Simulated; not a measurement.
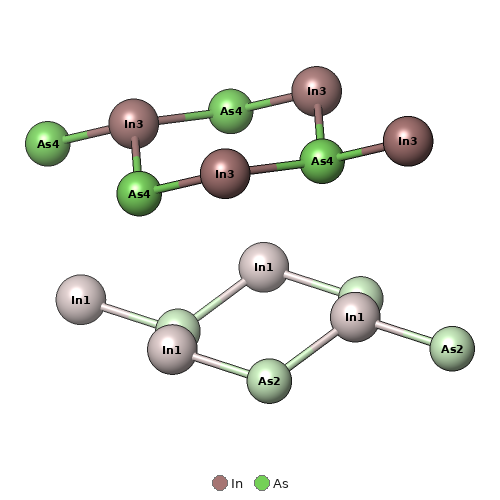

Two computed energy maps of cells of InAs. The picture above is the structure of the first map (first grid point; the lower layer is drawn fainter).

Map 1

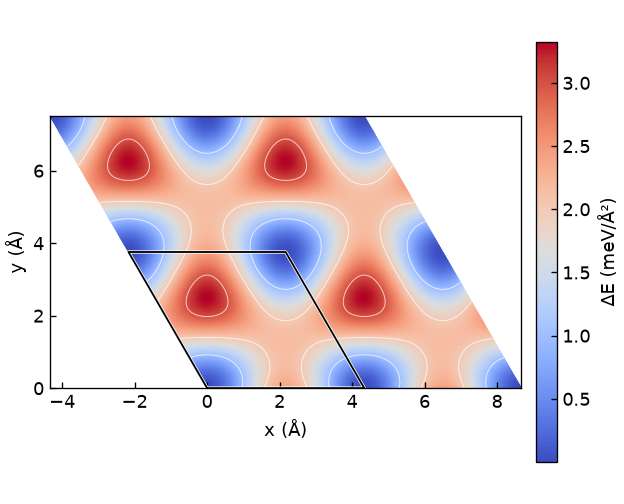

A bilayer of two InAs sheets of the honeycomb type, the upper one turned by 180 degrees about the normal (4 atoms in the cell). 
- The upper layer of a bilayer is slid over the lower one; relaxed at each slide: nothing; the origin of the map has As4 above In1; the distance between the facing planes is held at 4.05 Å.
- Places are given modulo a cell vector. The map is drawn in real space over the plane of the slide.
- Grid: 9 × 9 points; 19 points were computed and 62 follow by symmetry.
- All energies are given in meV/Å² relative to the lowest grid point.
- At a held distance the lowest stacking need not be the one that binds best once the distance relaxes.
- Theory: DFT PBE+D3(BJ), scalar-relativistic, plane waves, PAW. Settings: cutoff 420 eV, k-mesh 6×6×1, gaussian smearing 0.05 eV, no spin polarisation.

In the figure: a smooth colour map with a few white contour lines, the outline of one cell of the 2 × 2 shown. Between grid points the surface is interpolated.

Map 2

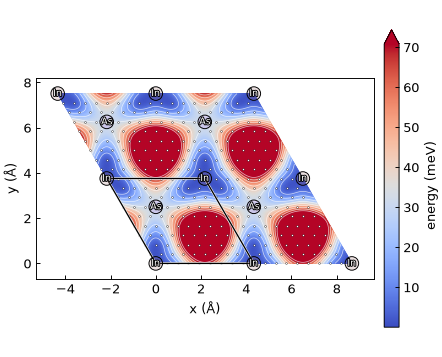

Cu on a two-dimensional sheet of InAs of the honeycomb type (2 atoms of substrate and one adsorbate in a 1 × 1 cell). 
- Cu is moved over the surface cell at a fixed height above a rigid substrate; the origin of the map has the adsorbate above In1; the height is held at 3.10 Å.
- Places are given modulo a cell vector. The map is drawn in real space over the plane of the surface.
- The scan uses a 9 × 9 grid; 19 points were computed and 62 follow by symmetry.
- Energies are in meV, from the lowest grid point.
- With one adsorbate in each 1 × 1 cell, its nearest image is 4.3 Å away, so neighbouring adsorbates interact. At a fixed height the lowest place need not be the adsorption site.
- Theory: DFT PBE+D3(BJ), scalar-relativistic, plane waves, PAW. Settings: cutoff 420 eV, k-mesh 6×6×1, gaussian smearing 0.05 eV, spin-polarised.

The picture shows a smooth colour map with a few white contour lines, dots at the grid points, labelled circles for the atoms of the top layer, the outline of one cell of the 2 × 2 shown, one colour for all values above the top of the scale. Between grid points the surface is interpolated.

> Summarise the maps one by one.

Map 1: The lowest grid point is at (0/9, 0/9) of the cell vectors. The highest grid point, (3/9, 6/9) of the cell vectors, lies 3.32 meV/Å² above the lowest. On the interpolated surface the easiest way out of the lowest well to its copy in the next cell or period passes a barrier of about 2.2 meV/Å². Facing atoms of the upper layer at the lowest point: As above In, the In behind them above As; at the highest: As above As of a deeper plane.
Map 2: The lowest grid point is at the top site over a surface In atom, (0/9, 0/9) of the cell vectors. The highest grid point, a sixfold hollow (As–As–As–In–In–In), (6/9, 3/9) of the cell vectors, lies 147 meV above the lowest. On the interpolated surface the easiest way out of the lowest well to its copy in the next cell or period passes a barrier of about 32 meV. At the lowest point the adsorbate has 1 In at 3.10 Å as nearest neighbours, at the highest 3 In at 3.98 Å.

PAW datasets: the set soft_1.

Time and hardware: of two timed runs behind this (inputs of 3 to 4 atoms), the shorter needed 4.5 min of wall time and the longer 32 min, on one thread of Arm Neoverse N1 or Arm Neoverse V2. Launch command: `dft run input.yaml --threads 1 --pin off --max-ram 3072MiB --backend cpu --events-out ev --progress --plain --runs-dir out`. The hosts were shared, so the times are rough. The program was a development build.
